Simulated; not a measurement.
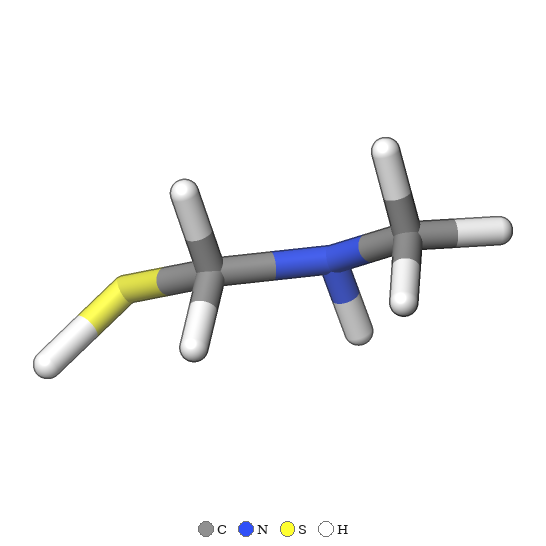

The picture shows the input geometry.

The calculation was set up as follows.

```yaml
crystal:
  periodic: [false, false, false]
  atoms:
    - {symbol: C, position_ang: [-0.597197, 1.453274, 0.100683]}
    - {symbol: N, position_ang: [-0.449431, 0.091561, 0.564961]}
    - {symbol: C, position_ang: [0.590636, -0.626794, -0.117193]}
    - {symbol: S, position_ang: [0.750667, -2.262816, 0.661067]}
    - {symbol: H, position_ang: [-1.426107, 1.929227, 0.626954]}
    - {symbol: H, position_ang: [-0.779164, 1.541595, -0.983105]}
    - {symbol: H, position_ang: [0.309560, 2.018914, 0.331861]}
    - {symbol: H, position_ang: [-1.320851, -0.418090, 0.490913]}
    - {symbol: H, position_ang: [1.525865, -0.073435, -0.000546]}
    - {symbol: H, position_ang: [0.417519, -0.772754, -1.194528]}
    - {symbol: H, position_ang: [1.044002, -2.937783, -0.460366]}
basis:
  gaussian: {orbitals: "6-31G*"}
hamiltonian: {xc: {name: BLYP}}
md: {timestep: 1 fs, n_steps: 30, ensemble: nvt_nose_hoover, temperature: 700, initial_velocities: maxwell_boltzmann, seed: 802}
```

Command:

```sh
dft run in.yaml --threads 2 --pin off --events-out ev --progress --plain --max-ram 4352MiB
```

Output (its end):

```
mean field -14509.85793787 eV, -533.2274440819 hartree, gradient 1.1e-5 eV, S^2 0.000000; 1 other end points of the search recorded, 0 dependent functions left out
the calculation of the forces begins
reference -14509.85823665 eV, -533.2274550616 hartree; 21, 21 occupied and 57, 57 virtual orbitals, 1040 factors
md step    30: t =    30.00 fs  T =   342.1 K  F+E_penalty+E_count = -14509.85793787 eV  E_kin = 0.397922 eV  conserved = -14509.47669985 eV  (51 SCF iters)
Total energy: -14509.85823665 eV, -533.2274550616 hartree
Atom 0 at    -0.626748     1.466636     0.124601 Å, force    -0.576644     1.050188    -0.524441 eV/Å
Atom 1 at    -0.403548     0.099999     0.583201 Å, force     0.364229     0.416551    -0.031055 eV/Å
Atom 2 at     0.602545    -0.573822    -0.185003 Å, force     1.370611    -0.954685    -0.209461 eV/Å
Atom 3 at     0.716824    -2.298550     0.670317 Å, force    -0.969653     0.897384     0.204462 eV/Å
Atom 4 at    -1.470812     1.896091     0.806499 Å, force     1.716810     0.051293    -1.006997 eV/Å
Atom 5 at    -0.977629     1.523262    -0.939763 Å, force    -0.471026    -0.176334     0.158749 eV/Å
Atom 6 at     0.357963     2.024050    -0.024390 Å, force    -0.942608    -0.174487     1.293955 eV/Å
Atom 7 at    -1.263612    -0.397958     0.391192 Å, force    -0.704774    -0.414203     0.215634 eV/Å
Atom 8 at     1.618530    -0.140195    -0.088096 Å, force    -0.335442     0.311783     0.437909 eV/Å
Atom 9 at     0.458035    -0.603251    -1.300021 Å, force    -0.390197    -0.497775     0.306113 eV/Å
Atom 10 at     1.697385    -2.785448    -0.058894 Å, force     0.938694    -0.509715    -0.844868 eV/Å
Dipole moment:     0.001030     0.252915    -0.442373 e Å
```

The calculation finished and met its thresholds.

Run time: the calculation behind this (11 atoms in its input) took 33 s (wall time) on 2 threads of AMD EPYC 7B13. The host was shared, so the time is rough. The program was a development build.
